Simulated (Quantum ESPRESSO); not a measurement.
# Magnetic state of VBr3 from several starts

Wanted: the moments of VBr3 and the energy of each order that was tried.

Calculated with Quantum ESPRESSO 7.5; LDA with U = 3.2 eV on V d (ortho-atomic projectors); plane waves with GBRV 1.5 LDA potentials, no spin-orbit coupling.

## 1. The structure

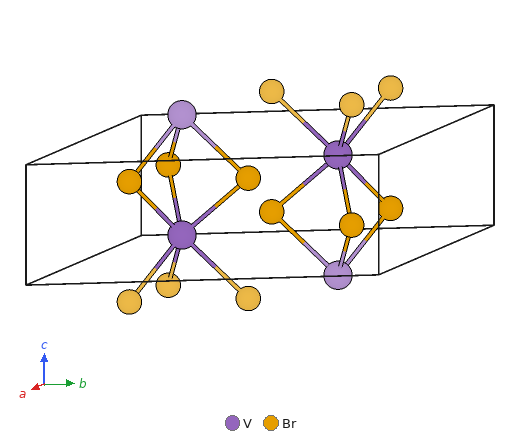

The cell as given, slightly off an axis (vanadium purple, bromine orange). Some periodic images of atoms are drawn too.

Structure file:

```cif
data_structure
_symmetry_space_group_name_H-M 'P 1'
_symmetry_Int_Tables_number 1
_cell_length_a 9.9427
_cell_length_b 9.9427
_cell_length_c 3.3635
_cell_angle_alpha 90.000
_cell_angle_beta 90.000
_cell_angle_gamma 120.000
_cell_volume 287.96
loop_
_atom_site_label
_atom_site_type_symbol
_atom_site_fract_x
_atom_site_fract_y
_atom_site_fract_z
_atom_site_occupancy
V1 V 0.66667 0.33333 0.25000 1
V2 V 0.33333 0.66667 0.75000 1
Br3 Br 0.44195 0.22098 0.75000 1
Br4 Br 0.77902 0.22098 0.75000 1
Br5 Br 0.77902 0.55805 0.75000 1
Br6 Br 0.55805 0.77902 0.25000 1
Br7 Br 0.22098 0.77902 0.25000 1
Br8 Br 0.22098 0.44195 0.25000 1
```

The cell comes from Materials Project 2023-11-01, a database of computed structures, and need not be the stable phase.

## 2. Run 1 (ferro ++)

The signs are those of the starting moments on the seeded atoms, the atoms that are given a moment.

Contents of pw.in:

```
&CONTROL
  calculation = 'scf'
  prefix = 'pwscf'
  outdir = './tmp'
  pseudo_dir = './pseudo'
  disk_io = 'nowf'
/
&SYSTEM
  ibrav = 0
  celldm(1) = 8
  nat = 8
  ntyp = 2
  ecutwfc = 40
  ecutrho = 280
  nbnd = 48
  occupations = 'smearing'
  smearing = 'fd'
  degauss = 0.00367493
  nspin = 2
  starting_magnetization(1) = 0.1538
  starting_magnetization(2) = 0
/
&ELECTRONS
  conv_thr = 1.6d-08
  electron_maxstep = 150
  mixing_beta = 0.3
/
ATOMIC_SPECIES
V      50.9415 v_lda_v1.4.uspp.F.UPF
Br     79.9040 br_lda_v1.4.uspp.F.UPF
CELL_PARAMETERS alat
   2.3486186182634    0.0000000000000    0.0000000000000
  -1.1743093091435    2.0339633872145    0.0000000000000
   0.0000000000000    0.0000000000000    0.7945105464435
ATOMIC_POSITIONS crystal
V       0.6666666700    0.3333333300    0.2500000000
V       0.3333333300    0.6666666700    0.7500000000
Br      0.4419500000    0.2209750000    0.7500000000
Br      0.7790250000    0.2209750000    0.7500000000
Br      0.7790250000    0.5580500000    0.7500000000
Br      0.5580500000    0.7790250000    0.2500000000
Br      0.2209750000    0.7790250000    0.2500000000
Br      0.2209750000    0.4419500000    0.2500000000
K_POINTS automatic
6 6 6 0 0 0
HUBBARD {ortho-atomic}
U V-3d 3.2000
```

Launch:

```console
$ OMP_NUM_THREADS=1 mpirun -n 4 pw.x -nk 4 -in pw.in > pw.out
```

The log of the run:

```text
Program PWSCF v.7.5 starts

     Message from routine setup:
     using ibrav=0 with symmetry is DISCOURAGED, use correct ibrav instead

     K-points division:     npool     =       4
     Subspace diagonalization in iterative solution of the eigenvalue problem:

     G-vector sticks info
     --------------------
     sticks:   dense  smooth     PW     G-vecs:    dense   smooth      PW
     Sum        6817    3889   1159               153717    66433   10627

     Using Slab Decomposition

     bravais-lattice index     =            0
     lattice parameter (alat)  =       8.0000  a.u.
     unit-cell volume          =    1943.2347 (a.u.)^3
     number of atoms/cell      =            8
     number of atomic types    =            2
     number of electrons       =        68.00
     number of Kohn-Sham states=           48
     kinetic-energy cutoff     =      40.0000  Ry
     charge density cutoff     =     280.0000  Ry
     scf convergence threshold =      1.6E-08
     mixing beta               =       0.3000
     number of iterations used =            8  plain     mixing
     Exchange-correlation=  SLA  PZ   NOGX NOGC
                           (   1   1   0   0   0   0   0)
     Hubbard projectors: ortho-atomic
     Hubbard parameters of DFT+U (Dudarev formulation) in eV:
     U(V-3d) =  3.2000

     Internal variables: lda_plus_u =T, lda_plus_u_kind = 0

     Internal variables: orbital_resolved =F, hub_pot_fix =F, apply_U = F

     celldm(1)=   8.000000  celldm(2)=   0.000000  celldm(3)=   0.000000
     celldm(4)=   0.000000  celldm(5)=   0.000000  celldm(6)=   0.000000

     crystal axes: (cart. coord. in units of alat)
               a(1) = (   2.348619   0.000000   0.000000 )
               a(2) = (  -1.174309   2.033963   0.000000 )
               a(3) = (   0.000000   0.000000   0.794511 )

     reciprocal axes: (cart. coord. in units 2 pi/alat)
               b(1) = (  0.425782  0.245825 -0.000000 )
               b(2) = (  0.000000  0.491651  0.000000 )
               b(3) = (  0.000000 -0.000000  1.258637 )

     PseudoPot. # 1 for V  read from file:
     v_lda_v1.4.uspp.F.UPF
     Pseudo is Ultrasoft + core correction, Zval = 13.0
     Generated by new atomic code, or converted to UPF format
     Using radial grid of  853 points,  6 beta functions with:
                l(1) =   0
                l(2) =   0
                l(3) =   1
                l(4) =   1
                l(5) =   2
                l(6) =   2
     Q(r) pseudized with  8 coefficients,  rinner =    1.100   1.100   1.100
                                                       1.100   1.100

     PseudoPot. # 2 for Br read from file:
     br_lda_v1.4.uspp.F.UPF
     Pseudo is Ultrasoft + core correction, Zval =  7.0
     Generated by new atomic code, or converted to UPF format
     Using radial grid of  879 points,  6 beta functions with:
                l(1) =   0
                l(2) =   0
                l(3) =   1
                l(4) =   1
                l(5) =   2
                l(6) =   2
     Q(r) pseudized with  8 coefficients,  rinner =    1.100   1.100   1.100
                                                       1.100   1.100

     atomic species   valence    mass     pseudopotential
     V                13.00    50.94150     V ( 1.00)
     Br                7.00    79.90400     Br( 1.00)

     Starting magnetic structure
     atomic species   magnetization
     V               0.154
     Br              0.000

     24 Sym. Ops., with inversion, found (12 have fractional translation)

   Cartesian axes

     site n.     atom                  positions (alat units)
         1        V      tau(   1) = (   1.1743093   0.6779878   0.1986276  )
         2        V      tau(   2) = (  -0.0000000   1.3559756   0.5958829  )
         3        Br     tau(   3) = (   0.7784790   0.4494551   0.5958829  )
         4        Br     tau(   4) = (   1.5701396   0.4494551   0.5958829  )
         5        Br     tau(   5) = (   1.1743093   1.1350533   0.5958829  )
         6        Br     tau(   6) = (   0.3958303   1.5845083   0.1986276  )
         7        Br     tau(   7) = (  -0.3958303   1.5845083   0.1986276  )
         8        Br     tau(   8) = (  -0.0000000   0.8989101   0.1986276  )

     number of k points=    28  Fermi-Dirac smearing, width (Ry)=  0.0037
                       cart. coord. in units 2pi/alat
        k(    1) = (   0.0000000   0.0000000   0.0000000), wk =   0.0046296
        k(    2) = (   0.0000000   0.0000000   0.2097728), wk =   0.0092593
        k(    3) = (   0.0000000   0.0000000   0.4195455), wk =   0.0092593
        k(    4) = (   0.0000000   0.0000000  -0.6293183), wk =   0.0046296
        k(    5) = (   0.0000000   0.0819418   0.0000000), wk =   0.0277778
        [... 23 further k-points ...]

     Dense  grid:   153717 G-vectors     FFT dimensions: ( 108, 108,  36)

     Smooth grid:    66433 G-vectors     FFT dimensions: (  75,  75,  30)

     Generating pointlists ...
     new r_m :   0.2498 (alat units)  1.9984 (a.u.) for type    1
     new r_m :   0.2498 (alat units)  1.9984 (a.u.) for type    2

     Initial potential from superposition of free atoms

     starting charge      67.9978, renormalised to      68.0000

     negative rho (up, down):  8.294E-04 6.063E-04

     STARTING HUBBARD OCCUPATIONS:

     =================== HUBBARD OCCUPATIONS ===================
     ------------------------ ATOM    1 ------------------------
     Tr[ns(  1)] (up, down, total) =   3.00000  0.00000  3.00000
     Atomic magnetic moment for atom   1 =   3.00000
     [... lines left out ...]
     ------------------------ ATOM    2 ------------------------
     Tr[ns(  2)] (up, down, total) =   3.00000  0.00000  3.00000
     Atomic magnetic moment for atom   2 =   3.00000
     [... lines left out ...]
     Number of occupied Hubbard levels =    6.0000

     Atomic wfc used for Hubbard projectors are orthogonalized

     Starting wfcs are   44 randomized atomic wfcs +    4 random wfcs

     Self-consistent Calculation

     iteration #  1     ecut=    40.00 Ry     beta= 0.30
     Davidson diagonalization with overlap
     ethr =  1.00E-02,  avg # of iterations =  5.7

     =================== HUBBARD OCCUPATIONS ===================
     ------------------------ ATOM    1 ------------------------
     Tr[ns(  1)] (up, down, total) =   3.03867  0.53421  3.57288
     Atomic magnetic moment for atom   1 =   2.50446
     [... lines left out ...]
     ------------------------ ATOM    2 ------------------------
     Tr[ns(  2)] (up, down, total) =   3.03867  0.53421  3.57288
     Atomic magnetic moment for atom   2 =   2.50446
     [... lines left out ...]
     Number of occupied Hubbard levels =    7.1458

     Threshold (ethr) on eigenvalues was too large:
     Diagonalizing with lowered threshold

     Davidson diagonalization with overlap
     ethr =  1.52E-04,  avg # of iterations =  5.4

     negative rho (up, down):  4.432E-04 1.029E-03

     total energy              =    -569.50033758 Ry
     estimated scf accuracy    <       0.11085179 Ry

     total magnetization       =     4.00 Bohr mag/cell
     absolute magnetization    =     5.88 Bohr mag/cell

     iteration #  2     ecut=    40.00 Ry     beta= 0.30
     Davidson diagonalization with overlap
     ethr =  1.63E-04,  avg # of iterations =  2.4

     negative rho (up, down):  8.562E-05 1.427E-03

     total energy              =    -569.52042026 Ry
     estimated scf accuracy    <       0.04160570 Ry

     total magnetization       =     4.00 Bohr mag/cell
     absolute magnetization    =     5.47 Bohr mag/cell

     iteration #  3     ecut=    40.00 Ry     beta= 0.30
     Davidson diagonalization with overlap
     ethr =  6.12E-05,  avg # of iterations =  1.9

     negative rho (up, down):  0.000E+00 1.593E-03

     total energy              =    -569.52465256 Ry
     estimated scf accuracy    <       0.02699975 Ry

     total magnetization       =     4.00 Bohr mag/cell
     absolute magnetization    =     5.75 Bohr mag/cell

     [... further iterations left out ...]

     iteration #  9     ecut=    40.00 Ry     beta= 0.30
     Davidson diagonalization with overlap
     ethr =  7.75E-09,  avg # of iterations =  2.0

     negative rho (up, down):  0.000E+00 2.288E-03

     total energy              =    -569.53106879 Ry
     estimated scf accuracy    <       0.00000046 Ry

     total magnetization       =     4.00 Bohr mag/cell
     absolute magnetization    =     5.74 Bohr mag/cell

     iteration # 10     ecut=    40.00 Ry     beta= 0.30
     Davidson diagonalization with overlap
     ethr =  6.76E-10,  avg # of iterations =  2.1

     negative rho (up, down):  0.000E+00 2.286E-03

     total energy              =    -569.53106889 Ry
     estimated scf accuracy    <       0.00000034 Ry

     total magnetization       =     4.00 Bohr mag/cell
     absolute magnetization    =     5.74 Bohr mag/cell

     iteration # 11     ecut=    40.00 Ry     beta= 0.30
     Davidson diagonalization with overlap
     ethr =  4.93E-10,  avg # of iterations =  2.0

     negative rho (up, down):  0.000E+00 2.286E-03

     total energy              =    -569.53106899 Ry
     estimated scf accuracy    <       0.00000004 Ry

     total magnetization       =     4.00 Bohr mag/cell
     absolute magnetization    =     5.74 Bohr mag/cell

     iteration # 12     ecut=    40.00 Ry     beta= 0.30
     Davidson diagonalization with overlap
     ethr =  5.48E-11,  avg # of iterations =  2.0

     negative rho (up, down):  0.000E+00 2.286E-03

     Magnetic moment per site  (integrated on atomic sphere of radius R)
     atom   1 (R=0.250)  charge= 10.9731  magn=  2.0811
     atom   2 (R=0.250)  charge= 10.9731  magn=  2.0811
     atom   3 (R=0.250)  charge=  4.8844  magn= -0.1117
     atom   4 (R=0.250)  charge=  4.8844  magn= -0.1117
     atom   5 (R=0.250)  charge=  4.8844  magn= -0.1117
     atom   6 (R=0.250)  charge=  4.8844  magn= -0.1117
     atom   7 (R=0.250)  charge=  4.8844  magn= -0.1117
     atom   8 (R=0.250)  charge=  4.8844  magn= -0.1117

     End of self-consistent calculation

     =================== HUBBARD OCCUPATIONS ===================
     ------------------------ ATOM    1 ------------------------
     Tr[ns(  1)] (up, down, total) =   3.00311  0.58067  3.58379
     Atomic magnetic moment for atom   1 =   2.42244
     [... lines left out ...]
     ------------------------ ATOM    2 ------------------------
     Tr[ns(  2)] (up, down, total) =   3.00311  0.58067  3.58379
     Atomic magnetic moment for atom   2 =   2.42244
     [... lines left out ...]
     Number of occupied Hubbard levels =    7.1676

     [... lines left out ...]
     the Fermi energy is     1.7795 ev

!    total energy              =    -569.53106900 Ry
     estimated scf accuracy    <          4.9E-09 Ry
     smearing contrib. (-TS)   =      -0.00336288 Ry
     internal energy E=F+TS    =    -569.52770612 Ry

     The total energy is F=E-TS. E is the sum of the following terms:
     one-electron contribution =    -437.03077077 Ry
     hartree contribution      =     233.19757355 Ry
     xc contribution           =    -193.65343285 Ry
     ewald contribution        =    -172.35967052 Ry
     Hubbard energy            =       0.31859448 Ry

     total magnetization       =     4.00 Bohr mag/cell
     absolute magnetization    =     5.74 Bohr mag/cell

     convergence has been achieved in  12 iterations

=------------------------------------------------------------------------------=
   JOB DONE.
=------------------------------------------------------------------------------=
```

The job ended after 2.6 min (4 MPI ranks of Arm Neoverse V2, shared host; peak memory 1.6 GiB).

Spin moment in the atom's sphere by atom:

```
atom  spin moment in the atom's sphere (μB)
  V1                                   2.08
  V2                                   2.08
 Br3                                  -0.11
 Br4                                  -0.11
 Br5                                  -0.11
 Br6                                  -0.11
 Br7                                  -0.11
 Br8                                  -0.11
```

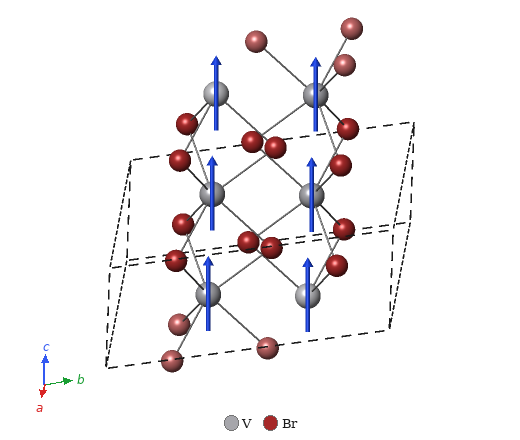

Spin moment in the atom's sphere as arrows, the longest 2.08 μB. Up and down stand for the sign. Arrows give size and sign along the axis of quantisation, drawn up and down the page. 1×1×2 cells are drawn. Some periodic images of atoms are drawn too.

Numbers from this step:

* smearing term TS: 0.04575 eV
* magnetization: 4 μB
* absolute magnetization: 5.735 μB
* final state: ferromagnetic

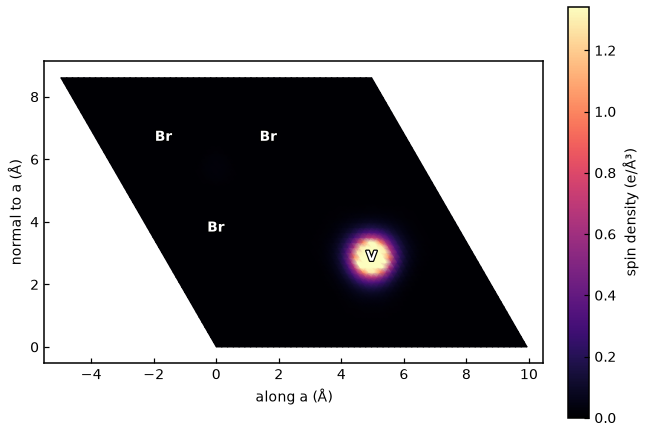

Spin density in the ab plane at fractional z = 0.250, with atoms of V and Br within 0.2 Å of it.

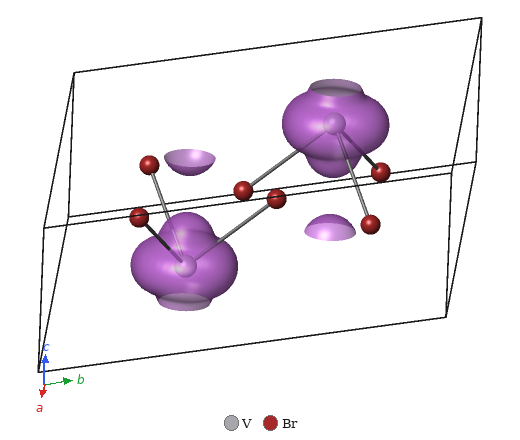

Surface of spin density = 0.078 e/Å³, which holds about 70 % of the integral of its size.

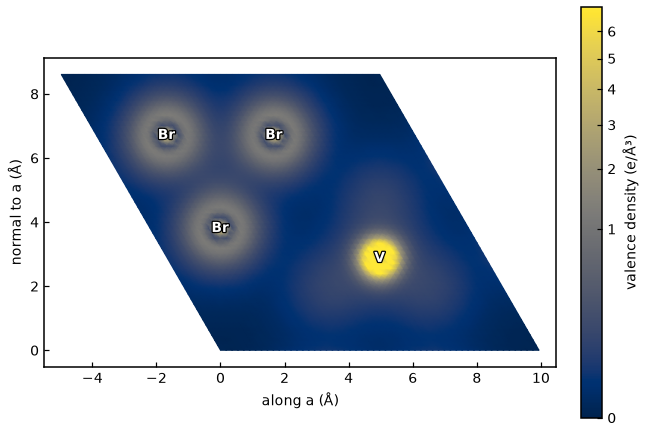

Valence density in the ab plane at fractional z = 0.250, with atoms of V and Br within 0.2 Å of it. It is the smooth field of the valence electrons, not physical close to the nuclei. The colour scale is stretched toward low values.

[end of part 1 of 3]

[Logs and program files are shortened in this print: banners, set-up blocks, solver, clock and traceback lines can be left out without a mark of their own.]

[Logs are printed without paths, hosts, clocks, repeated set-up lines and the standing remarks that a program may print on its own settings, such as how far it seeks lower states.]

[Hosts, paths, dates, database ids (printed as entryN), source tags and the programs' standing remarks are cut or masked in the printed files.]

[Where a cell is said to come from a database of computed structures, the database is the Materials Project.]
